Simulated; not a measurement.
# Molecular dynamics, with input and output: AlAsH$_{4}$F$_{2}$ (part 1 of 3)

- system: AlAsH$_{4}$F$_{2}$
- method: RKS B3LYP-D4/def2-SVP

It belongs to a series of runs on one base structure; here: dynamics from the highest image of the converged band.

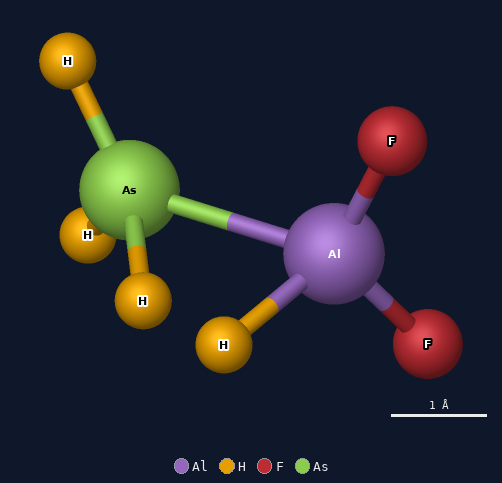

Figure 1. The starting structure (ball-and-stick view, seen at a tilt). Sticks mark near contacts. Bond lengths as drawn: Al–As 2.49 Å, Al–F 1.66 Å, Al–H 1.73 Å and As–H 1.51 to 1.78 Å.

## Results in brief

- outcome: finished
- mean temperature over the second half: 1089 K
- trajectory: 200 steps, 100 fs
- ensemble: nve
- temperature in the input: 100.0 K
- time step: 0.5 fs
- potential energy (last step): −72928.2243 eV
- mean-field energy (last step): −72928.0050 eV
- largest force (length of the vector) (last step): 1.840 eV/Å
- hardware: 2 threads of Intel Xeon (Sapphire Rapids), 16 GiB of memory available, shared host
- wall time: 6.4 min (CPU time 12 min)
- peak memory: 0.23 GiB

## Notes

So short a trajectory is not equilibrated.

## Input file
```yaml
crystal:
  periodic: [false, false, false]
  atoms:
    - { symbol: Al, position_ang: [-0.506573, -1.055816, -0.365531] }
    - { symbol: H, position_ang: [-1.713502, 0.148074, -0.063999] }
    - { symbol: F, position_ang: [-0.418932, -1.428216, -1.984975] }
    - { symbol: F, position_ang: [-0.570865, -2.238571, 0.803898] }
    - { symbol: H, position_ang: [-0.934242, 0.887845, 0.266393] }
    - { symbol: As, position_ang: [0.847072, 0.908021, 0.346483] }
    - { symbol: H, position_ang: [1.635139, 1.763252, -0.613749] }
    - { symbol: H, position_ang: [1.661904, 1.015408, 1.61148] }
basis:
  gaussian: { orbitals: def2-SVP }
hamiltonian:
  xc: b3lyp
  dispersion: d4
md:
  timestep: 0.5
  n_steps: 200
  ensemble: nve
  temperature: 100.0
  initial_velocities: maxwell_boltzmann
  seed: 8121
```

Launch command:
```bash
dft run input.yaml --threads 2 --pin off --max-ram 3072MiB --backend cpu --events-out ev --progress --plain --runs-dir out
```

## What the program printed
```
Engine: dft, x86_64-unknown-linux-gnu
Functional definition: B3LYP
  parameter a0 = 0.2
  parameter ax = 0.72
  parameter ac = 0.81
  exchange = (1 - a0 - ax)*slater_x + ax*b88_x + a0*exact_x
  correlation = (1 - ac)*vwn_rpa_c + ac*lyp_c
996 factors; integrals over basis functions are off by at most 5.2e-4 eV
mean field evaluation 1: about -72923.1730 eV, gradient 5.1e1 eV
mean field evaluation 2: about -72913.6803 eV, gradient 9.4e1 eV
mean field evaluation 4: about -72927.2229 eV, gradient 1.5e0 eV
mean field evaluation 8: about -72927.2424 eV, gradient 1.2e-1 eV
mean field evaluation 16: about -72927.2424 eV, gradient 2.0e-5 eV
mean field -72927.24240716 eV, -2680.0267266029 hartree, gradient 2.0e-5 eV, S^2 0.000000; 0 other end points of the search recorded, 0 dependent functions left out
the calculation of the forces begins
reference -72927.24265580 eV, -2680.0267357401 hartree; 34, 34 occupied and 64, 64 virtual orbitals, 996 factors
md step     0: t =     0.00 fs  T =   100.0 K  F+E_penalty+E_count = -72927.48827161 eV  E_kin = 0.077556 eV  conserved = -72927.41071561 eV  (26 SCF iters)
these checks for a lower state are left out or cut short: starts, cluster_reference, orbital_swaps, neighbouring_geometries, increment
996 factors; integrals over basis functions are off by at most 5.2e-4 eV
mean field -72927.24165836 eV, -2680.0266990851 hartree, gradient 7.4e-6 eV, S^2 0.000000; 0 other end points of the search recorded, 0 dependent functions left out
the calculation of the forces begins
reference -72927.24190708 eV, -2680.0267082251 hartree; 34, 34 occupied and 64, 64 virtual orbitals, 996 factors
md step     1: t =     0.50 fs  T =    99.0 K  F+E_penalty+E_count = -72927.48745117 eV  E_kin = 0.076748 eV  conserved = -72927.41070321 eV  (29 SCF iters)
[... from here on the SCF iterations and repeated set-up lines of each step are left out, up to the last step ...]
md step     2: t =     1.00 fs  T =    95.9 K  F+E_penalty+E_count = -72927.48507947 eV  E_kin = 0.074403 eV  conserved = -72927.41067616 eV  (29 SCF iters)
md step     3: t =     1.50 fs  T =    91.5 K  F+E_penalty+E_count = -72927.48157211 eV  E_kin = 0.070932 eV  conserved = -72927.41063962 eV  (23 SCF iters)
md step     4: t =     2.00 fs  T =    86.3 K  F+E_penalty+E_count = -72927.47749901 eV  E_kin = 0.066899 eV  conserved = -72927.41059967 eV  (23 SCF iters)
md step     5: t =     2.50 fs  T =    81.1 K  F+E_penalty+E_count = -72927.47348912 eV  E_kin = 0.062927 eV  conserved = -72927.41056204 eV  (23 SCF iters)
md step     6: t =     3.00 fs  T =    76.9 K  F+E_penalty+E_count = -72927.47013898 eV  E_kin = 0.059608 eV  conserved = -72927.41053142 eV  (23 SCF iters)
md step     7: t =     3.50 fs  T =    74.0 K  F+E_penalty+E_count = -72927.46793638 eV  E_kin = 0.057425 eV  conserved = -72927.41051114 eV  (23 SCF iters)
md step     8: t =     4.00 fs  T =    73.1 K  F+E_penalty+E_count = -72927.46720590 eV  E_kin = 0.056703 eV  conserved = -72927.41050295 eV  (23 SCF iters)
md step     9: t =     4.50 fs  T =    74.2 K  F+E_penalty+E_count = -72927.46808023 eV  E_kin = 0.057574 eV  conserved = -72927.41050658 eV  (23 SCF iters)
md step    10: t =     5.00 fs  T =    77.3 K  F+E_penalty+E_count = -72927.47050055 eV  E_kin = 0.059980 eV  conserved = -72927.41052098 eV  (24 SCF iters)
md step    11: t =     5.50 fs  T =    82.1 K  F+E_penalty+E_count = -72927.47424140 eV  E_kin = 0.063699 eV  conserved = -72927.41054251 eV  (24 SCF iters)
md step    12: t =     6.00 fs  T =    88.2 K  F+E_penalty+E_count = -72927.47896501 eV  E_kin = 0.068398 eV  conserved = -72927.41056670 eV  (24 SCF iters)
md step    13: t =     6.50 fs  T =    95.0 K  F+E_penalty+E_count = -72927.48429587 eV  E_kin = 0.073708 eV  conserved = -72927.41058780 eV  (28 SCF iters)
md step    14: t =     7.00 fs  T =   102.3 K  F+E_penalty+E_count = -72927.48991264 eV  E_kin = 0.079313 eV  conserved = -72927.41059960 eV  (29 SCF iters)
md step    15: t =     7.50 fs  T =   109.7 K  F+E_penalty+E_count = -72927.49564622 eV  E_kin = 0.085050 eV  conserved = -72927.41059658 eV  (28 SCF iters)
md step    16: t =     8.00 fs  T =   117.3 K  F+E_penalty+E_count = -72927.50156888 eV  E_kin = 0.090994 eV  conserved = -72927.41057446 eV  (28 SCF iters)
md step    17: t =     8.50 fs  T =   125.7 K  F+E_penalty+E_count = -72927.50805853 eV  E_kin = 0.097527 eV  conserved = -72927.41053201 eV  (28 SCF iters)
md step    18: t =     9.00 fs  T =   135.8 K  F+E_penalty+E_count = -72927.51581813 eV  E_kin = 0.105346 eV  conserved = -72927.41047177 eV  (28 SCF iters)
md step    19: t =     9.50 fs  T =   148.8 K  F+E_penalty+E_count = -72927.52583641 eV  E_kin = 0.115436 eV  conserved = -72927.41040001 eV  (28 SCF iters)
md step    20: t =    10.00 fs  T =   166.3 K  F+E_penalty+E_count = -72927.53928747 eV  E_kin = 0.128960 eV  conserved = -72927.41032731 eV  (27 SCF iters)
md step    21: t =    10.50 fs  T =   189.7 K  F+E_penalty+E_count = -72927.55737450 eV  E_kin = 0.147109 eV  conserved = -72927.41026541 eV  (28 SCF iters)
md step    22: t =    11.00 fs  T =   220.4 K  F+E_penalty+E_count = -72927.58114833 eV  E_kin = 0.170922 eV  conserved = -72927.41022646 eV  (28 SCF iters)
md step    23: t =    11.50 fs  T =   259.3 K  F+E_penalty+E_count = -72927.61132971 eV  E_kin = 0.201111 eV  conserved = -72927.41021833 eV  (28 SCF iters)
md step    24: t =    12.00 fs  T =   306.8 K  F+E_penalty+E_count = -72927.64818330 eV  E_kin = 0.237937 eV  conserved = -72927.41024660 eV  (28 SCF iters, 3 dispersion substeps)
md step    25: t =    12.50 fs  T =   362.5 K  F+E_penalty+E_count = -72927.69145823 eV  E_kin = 0.281150 eV  conserved = -72927.41030834 eV  (28 SCF iters, 3 dispersion substeps)
md step    26: t =    13.00 fs  T =   425.5 K  F+E_penalty+E_count = -72927.74042776 eV  E_kin = 0.330032 eV  conserved = -72927.41039576 eV  (28 SCF iters, 3 dispersion substeps)
md step    27: t =    13.50 fs  T =   494.5 K  F+E_penalty+E_count = -72927.79401061 eV  E_kin = 0.383515 eV  conserved = -72927.41049565 eV  (28 SCF iters, 3 dispersion substeps)
md step    28: t =    14.00 fs  T =   567.8 K  F+E_penalty+E_count = -72927.85096119 eV  E_kin = 0.440368 eV  conserved = -72927.41059323 eV  (28 SCF iters, 3 dispersion substeps)
md step    29: t =    14.50 fs  T =   643.9 K  F+E_penalty+E_count = -72927.91008741 eV  E_kin = 0.499413 eV  conserved = -72927.41067406 eV  (28 SCF iters, 3 dispersion substeps)
md step    30: t =    15.00 fs  T =   721.7 K  F+E_penalty+E_count = -72927.97045089 eV  E_kin = 0.559722 eV  conserved = -72927.41072918 eV  (28 SCF iters, 3 dispersion substeps)
md step    31: t =    15.50 fs  T =   800.3 K  F+E_penalty+E_count = -72928.03147678 eV  E_kin = 0.620715 eV  conserved = -72927.41076159 eV  (28 SCF iters, 3 dispersion substeps)
md step    32: t =    16.00 fs  T =   879.5 K  F+E_penalty+E_count = -72928.09289434 eV  E_kin = 0.682105 eV  conserved = -72927.41078892 eV  (28 SCF iters, 3 dispersion substeps)
md step    33: t =    16.50 fs  T =   958.9 K  F+E_penalty+E_count = -72928.15448687 eV  E_kin = 0.743652 eV  conserved = -72927.41083514 eV  (28 SCF iters, 3 dispersion substeps)
md step    34: t =    17.00 fs  T =  1037.7 K  F+E_penalty+E_count = -72928.21574632 eV  E_kin = 0.804823 eV  conserved = -72927.41092301 eV  (27 SCF iters, 3 dispersion substeps)
md step    35: t =    17.50 fs  T =  1114.7 K  F+E_penalty+E_count = -72928.27554861 eV  E_kin = 0.864481 eV  conserved = -72927.41106731 eV  (27 SCF iters, 3 dispersion substeps)
md step    36: t =    18.00 fs  T =  1187.2 K  F+E_penalty+E_count = -72928.33198051 eV  E_kin = 0.920722 eV  conserved = -72927.41125878 eV  (27 SCF iters, 3 dispersion substeps)
md step    37: t =    18.50 fs  T =  1252.0 K  F+E_penalty+E_count = -72928.38248453 eV  E_kin = 0.971017 eV  conserved = -72927.41146735 eV  (28 SCF iters, 3 dispersion substeps)
md step    38: t =    19.00 fs  T =  1305.7 K  F+E_penalty+E_count = -72928.42427740 eV  E_kin = 1.012618 eV  conserved = -72927.41165931 eV  (28 SCF iters, 3 dispersion substeps)
md step    39: t =    19.50 fs  T =  1344.9 K  F+E_penalty+E_count = -72928.45485228 eV  E_kin = 1.043052 eV  conserved = -72927.41180074 eV  (28 SCF iters, 3 dispersion substeps)
md step    40: t =    20.00 fs  T =  1367.5 K  F+E_penalty+E_count = -72928.47244444 eV  E_kin = 1.060572 eV  conserved = -72927.41187291 eV  (27 SCF iters, 3 dispersion substeps)
md step    41: t =    20.50 fs  T =  1372.5 K  F+E_penalty+E_count = -72928.47629615 eV  E_kin = 1.064423 eV  conserved = -72927.41187325 eV  (28 SCF iters, 3 dispersion substeps)
md step    42: t =    21.00 fs  T =  1360.2 K  F+E_penalty+E_count = -72928.46669254 eV  E_kin = 1.054883 eV  conserved = -72927.41180950 eV  (28 SCF iters, 3 dispersion substeps)
md step    43: t =    21.50 fs  T =  1332.1 K  F+E_penalty+E_count = -72928.44484058 eV  E_kin = 1.033144 eV  conserved = -72927.41169653 eV  (28 SCF iters, 3 dispersion substeps)
md step    44: t =    22.00 fs  T =  1290.8 K  F+E_penalty+E_count = -72928.41264775 eV  E_kin = 1.001096 eV  conserved = -72927.41155216 eV  (28 SCF iters, 3 dispersion substeps)
md step    45: t =    22.50 fs  T =  1239.2 K  F+E_penalty+E_count = -72928.37247592 eV  E_kin = 0.961087 eV  conserved = -72927.41138887 eV  (28 SCF iters, 3 dispersion substeps)
md step    46: t =    23.00 fs  T =  1180.7 K  F+E_penalty+E_count = -72928.32694720 eV  E_kin = 0.915730 eV  conserved = -72927.41121715 eV  (28 SCF iters, 3 dispersion substeps)
md step    47: t =    23.50 fs  T =  1118.9 K  F+E_penalty+E_count = -72928.27879073 eV  E_kin = 0.867745 eV  conserved = -72927.41104538 eV  (28 SCF iters, 3 dispersion substeps)
md step    48: t =    24.00 fs  T =  1057.1 K  F+E_penalty+E_count = -72928.23071864 eV  E_kin = 0.819838 eV  conserved = -72927.41088068 eV  (28 SCF iters, 3 dispersion substeps)
md step    49: t =    24.50 fs  T =   998.7 K  F+E_penalty+E_count = -72928.18531618 eV  E_kin = 0.774587 eV  conserved = -72927.41072954 eV  (30 SCF iters, 3 dispersion substeps)
md step    50: t =    25.00 fs  T =   946.8 K  F+E_penalty+E_count = -72928.14493512 eV  E_kin = 0.734335 eV  conserved = -72927.41059968 eV  (23 SCF iters, 3 dispersion substeps)
md step    51: t =    25.50 fs  T =   904.0 K  F+E_penalty+E_count = -72928.11157991 eV  E_kin = 0.701082 eV  conserved = -72927.41049791 eV  (23 SCF iters, 3 dispersion substeps)
md step    52: t =    26.00 fs  T =   872.1 K  F+E_penalty+E_count = -72928.08679777 eV  E_kin = 0.676367 eV  conserved = -72927.41043093 eV  (23 SCF iters, 3 dispersion substeps)
md step    53: t =    26.50 fs  T =   852.5 K  F+E_penalty+E_count = -72928.07157879 eV  E_kin = 0.661175 eV  conserved = -72927.41040348 eV  (24 SCF iters, 3 dispersion substeps)
md step    54: t =    27.00 fs  T =   845.7 K  F+E_penalty+E_count = -72928.06628462 eV  E_kin = 0.655867 eV  conserved = -72927.41041758 eV  (30 SCF iters, 3 dispersion substeps)
md step    55: t =    27.50 fs  T =   851.2 K  F+E_penalty+E_count = -72928.07062020 eV  E_kin = 0.660148 eV  conserved = -72927.41047256 eV  (32 SCF iters, 3 dispersion substeps)
md step    56: t =    28.00 fs  T =   867.9 K  F+E_penalty+E_count = -72928.08365680 eV  E_kin = 0.673093 eV  conserved = -72927.41056395 eV  (32 SCF iters, 3 dispersion substeps)
md step    57: t =    28.50 fs  T =   893.8 K  F+E_penalty+E_count = -72928.10391521 eV  E_kin = 0.693233 eV  conserved = -72927.41068251 eV  (32 SCF iters, 3 dispersion substeps)
md step    58: t =    29.00 fs  T =   926.7 K  F+E_penalty+E_count = -72928.12952032 eV  E_kin = 0.718704 eV  conserved = -72927.41081594 eV  (31 SCF iters, 3 dispersion substeps)
md step    59: t =    29.50 fs  T =   963.8 K  F+E_penalty+E_count = -72928.15842526 eV  E_kin = 0.747480 eV  conserved = -72927.41094502 eV  (32 SCF iters, 3 dispersion substeps)
md step    60: t =    30.00 fs  T =  1002.7 K  F+E_penalty+E_count = -72928.18871945 eV  E_kin = 0.777673 eV  conserved = -72927.41104622 eV  (27 SCF iters, 3 dispersion substeps)
md step    61: t =    30.50 fs  T =  1041.7 K  F+E_penalty+E_count = -72928.21899880 eV  E_kin = 0.807904 eV  conserved = -72927.41109500 eV  (31 SCF iters, 3 dispersion substeps)
md step    62: t =    31.00 fs  T =  1080.1 K  F+E_penalty+E_count = -72928.24874401 eV  E_kin = 0.837673 eV  conserved = -72927.41107131 eV  (31 SCF iters, 3 dispersion substeps)
md step    63: t =    31.50 fs  T =  1118.7 K  F+E_penalty+E_count = -72928.27860389 eV  E_kin = 0.867634 eV  conserved = -72927.41097025 eV  (31 SCF iters, 3 dispersion substeps)
md step    64: t =    32.00 fs  T =  1160.0 K  F+E_penalty+E_count = -72928.31042859 eV  E_kin = 0.899616 eV  conserved = -72927.41081266 eV  (30 SCF iters, 3 dispersion substeps)
md step    65: t =    32.50 fs  T =  1207.2 K  F+E_penalty+E_count = -72928.34690625 eV  E_kin = 0.936258 eV  conserved = -72927.41064835 eV  (30 SCF iters, 3 dispersion substeps)
md step    66: t =    33.00 fs  T =  1263.9 K  F+E_penalty+E_count = -72928.39077071 eV  E_kin = 0.980226 eV  conserved = -72927.41054463 eV  (30 SCF iters, 3 dispersion substeps)
md step    67: t =    33.50 fs  T =  1332.2 K  F+E_penalty+E_count = -72928.44376021 eV  E_kin = 1.033200 eV  conserved = -72927.41056045 eV  (30 SCF iters, 3 dispersion substeps)
md step    68: t =    34.00 fs  T =  1411.9 K  F+E_penalty+E_count = -72928.50571050 eV  E_kin = 1.094990 eV  conserved = -72927.41072081 eV  (31 SCF iters, 3 dispersion substeps)
md step    69: t =    34.50 fs  T =  1499.8 K  F+E_penalty+E_count = -72928.57418621 eV  E_kin = 1.163186 eV  conserved = -72927.41099995 eV  (30 SCF iters, 3 dispersion substeps)
md step    70: t =    35.00 fs  T =  1590.5 K  F+E_penalty+E_count = -72928.64486054 eV  E_kin = 1.233526 eV  conserved = -72927.41133418 eV  (30 SCF iters, 3 dispersion substeps)
md step    71: t =    35.50 fs  T =  1677.3 K  F+E_penalty+E_count = -72928.71248263 eV  E_kin = 1.300835 eV  conserved = -72927.41164796 eV  (30 SCF iters, 3 dispersion substeps)
md step    72: t =    36.00 fs  T =  1753.8 K  F+E_penalty+E_count = -72928.77203005 eV  E_kin = 1.360147 eV  conserved = -72927.41188297 eV  (30 SCF iters, 3 dispersion substeps)
md step    73: t =    36.50 fs  T =  1815.0 K  F+E_penalty+E_count = -72928.81962002 eV  E_kin = 1.407608 eV  conserved = -72927.41201250 eV  (30 SCF iters, 3 dispersion substeps)
md step    74: t =    37.00 fs  T =  1857.9 K  F+E_penalty+E_count = -72928.85295126 eV  E_kin = 1.440911 eV  conserved = -72927.41204041 eV  (30 SCF iters, 3 dispersion substeps)
md step    75: t =    37.50 fs  T =  1881.6 K  F+E_penalty+E_count = -72928.87128562 eV  E_kin = 1.459296 eV  conserved = -72927.41198922 eV  (30 SCF iters, 3 dispersion substeps)
md step    76: t =    38.00 fs  T =  1886.7 K  F+E_penalty+E_count = -72928.87513684 eV  E_kin = 1.463251 eV  conserved = -72927.41188621 eV  (30 SCF iters, 3 dispersion substeps)
md step    77: t =    38.50 fs  T =  1874.9 K  F+E_penalty+E_count = -72928.86586417 eV  E_kin = 1.454109 eV  conserved = -72927.41175523 eV  (30 SCF iters, 3 dispersion substeps)
md step    78: t =    39.00 fs  T =  1848.6 K  F+E_penalty+E_count = -72928.84530584 eV  E_kin = 1.433693 eV  conserved = -72927.41161275 eV  (26 SCF iters, 3 dispersion substeps)
md step    79: t =    39.50 fs  T =  1810.4 K  F+E_penalty+E_count = -72928.81551558 eV  E_kin = 1.404046 eV  conserved = -72927.41147002 eV  (30 SCF iters, 3 dispersion substeps)
md step    80: t =    40.00 fs  T =  1762.9 K  F+E_penalty+E_count = -72928.77859334 eV  E_kin = 1.367263 eV  conserved = -72927.41133033 eV  (30 SCF iters, 3 dispersion substeps)
md step    81: t =    40.50 fs  T =  1709.0 K  F+E_penalty+E_count = -72928.73659657 eV  E_kin = 1.325398 eV  conserved = -72927.41119894 eV  (30 SCF iters, 3 dispersion substeps)
md step    82: t =    41.00 fs  T =  1650.9 K  F+E_penalty+E_count = -72928.69146868 eV  E_kin = 1.280389 eV  conserved = -72927.41107944 eV  (30 SCF iters, 3 dispersion substeps)
md step    83: t =    41.50 fs  T =  1591.1 K  F+E_penalty+E_count = -72928.64497566 eV  E_kin = 1.233999 eV  conserved = -72927.41097711 eV  (31 SCF iters, 3 dispersion substeps)
md step    84: t =    42.00 fs  T =  1531.4 K  F+E_penalty+E_count = -72928.59862629 eV  E_kin = 1.187728 eV  conserved = -72927.41089796 eV  (30 SCF iters, 3 dispersion substeps)
md step    85: t =    42.50 fs  T =  1473.4 K  F+E_penalty+E_count = -72928.55358226 eV  E_kin = 1.142735 eV  conserved = -72927.41084703 eV  (30 SCF iters, 3 dispersion substeps)
```
